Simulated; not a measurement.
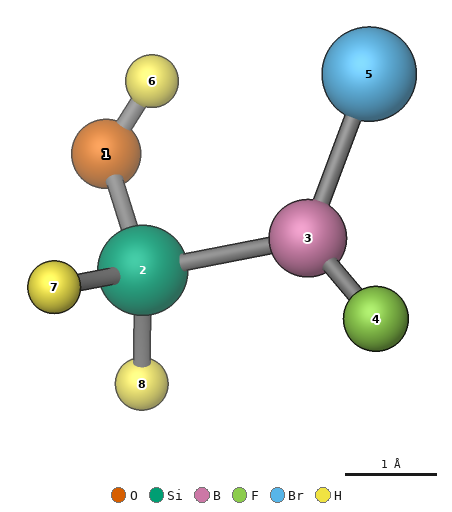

BSiH3OBrF, before the relaxation. A ball-and-stick model, seen at a tilt.

The start comes from PBE-D4/def2-SVP.

All numbers below come from an electronic-structure code, RKS PBE0-D4/def2-TZVP.

Input file:
```yaml
crystal:
  periodic: [false, false, false]
  atoms:
    - {symbol: O, position_ang: [0.022479, 0.303650, 1.776467]}
    - {symbol: Si, position_ang: [0.636920, -0.464478, 0.408941]}
    - {symbol: B, position_ang: [-0.515687, 0.037494, -1.192575]}
    - {symbol: F, position_ang: [-0.504320, -0.568958, -2.371188]}
    - {symbol: Br, position_ang: [-1.706351, 1.565534, -0.989977]}
    - {symbol: H, position_ang: [-0.538635, 1.070779, 1.553811]}
    - {symbol: H, position_ang: [2.059776, -0.053675, 0.104491]}
    - {symbol: H, position_ang: [0.638019, -1.947346, 0.654131]}
basis:
  gaussian: {orbitals: def2-TZVP}
hamiltonian: {xc: pbe0, dispersion: d4}
relax: {f_tol: 0.005, max_steps: 150}
```

Launched with:
```bash
dft run in.yaml --threads 4 --pin off --events-out ev --progress --plain --max-ram 10444MiB
```

Predict the outcome.

The energy falls by 1.05 kcal/mol in 10 accepted moves (11 points after the start). Largest force component: 1 eV/Å at the start, 0.0049 eV/Å at the end. The line search rejected the trial step at point 9 of the run, counted from 0. The atom that moves furthest after the best rigid fit is Br5 (0.11 Å). Largest moves by element: Br 0.11 Å, H 0.09 Å, F 0.08 Å, O 0.04 Å, Si 0.02 Å, B 0.01 Å. Near-neighbour distances that change, for instance: O1–Si2 1.685 → 1.646 Å, Si2–H7 1.512 → 1.491 Å, Si2–H8 1.503 → 1.485 Å, O1–H6 0.976 → 0.960 Å. Bond angles that change, for instance: Si2–O1–H6 112.5° → 116.4°. Cost: 48 s on 4 threads of Arm Neoverse V1, with other jobs on the host.

The structure at the end:

```xyz
8

O     0.0593    0.3008    1.7580
Si    0.6213   -0.4582    0.4098
B    -0.5132    0.0457   -1.1975
F    -0.4347   -0.5321   -2.3723
Br   -1.7798    1.4964   -1.0251
H    -0.4685    1.0894    1.6148
H     2.0299   -0.0765    0.1057
H     0.5779   -1.9226    0.6506
```

The end point in the same view:

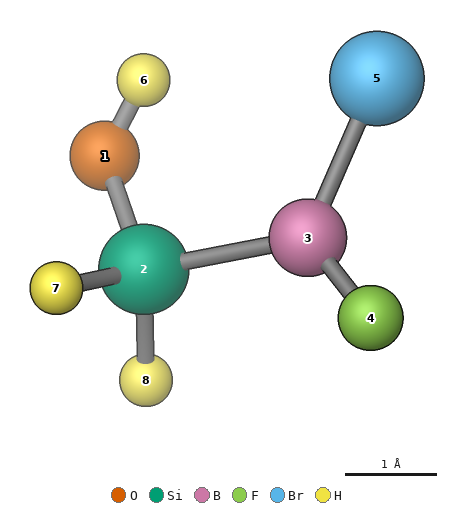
